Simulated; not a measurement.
# How the atoms sit in LiAlF₄

LiAlF₄, orthorhombic, space group Pmm2 (No. 25), with a = 3.668 Å, b = 6.115 Å and c = 3.550 Å. This is the relaxed structure, by PBEsol.

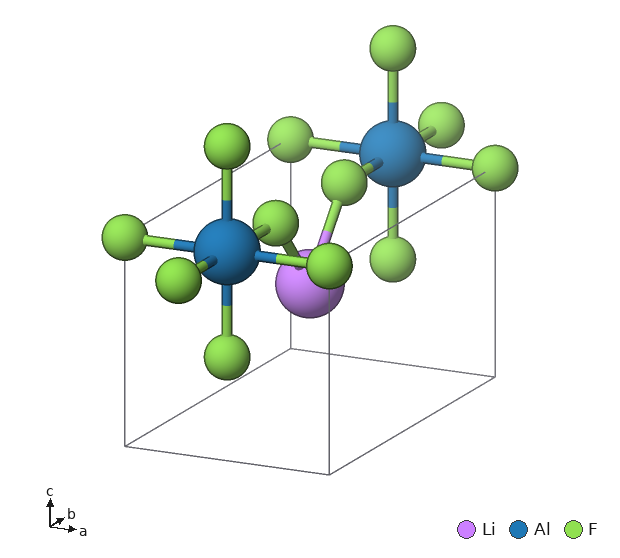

Thin lines mark the conventional cell. Atoms beyond the cell are drawn where they complete the neighbours of those inside.

## Read from the plot

1. How many F atoms surround each Li, and how far away?
2. How many F atoms surround each Al, and how are they arranged?

## Answers

1. Two F, 1.86 Å away.
2. Six F, at the corners of an octahedron, 1.77–1.83 Å away.

This arrangement was built for the calculation; it isn't taken from a measured crystal.

Measured cost: 3.6 s on 8 threads of Arm Neoverse V1, shared host (cell relaxation, PBEsol, LiAlF4, 6 atoms, k-mesh 6×4×6, cutoff 420 eV).
